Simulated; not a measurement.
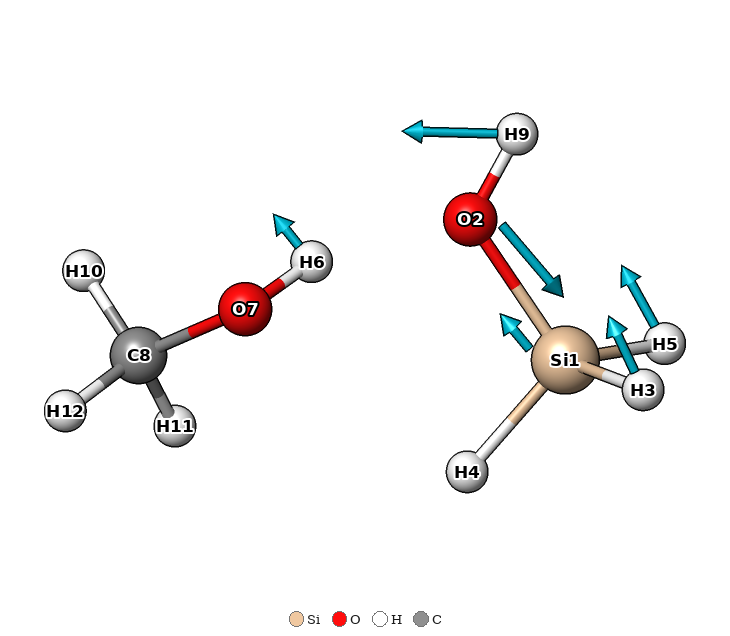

The arrows show one normal mode. Harmonic vibrations computed with RKS PBE0-D4/def2-TZVP at a stationary point of the same level.

### Estimate its harmonic wavenumber.

852 cm⁻¹; it is mode 11 of 30 counted from the lowest.

Run time: the PBE0-D4/def2-TZVP vibrational analysis behind this (12 atoms in its input) needed 93 s on 4 threads of Arm Neoverse V2. The host was shared, so the time is rough. The program was a development build.
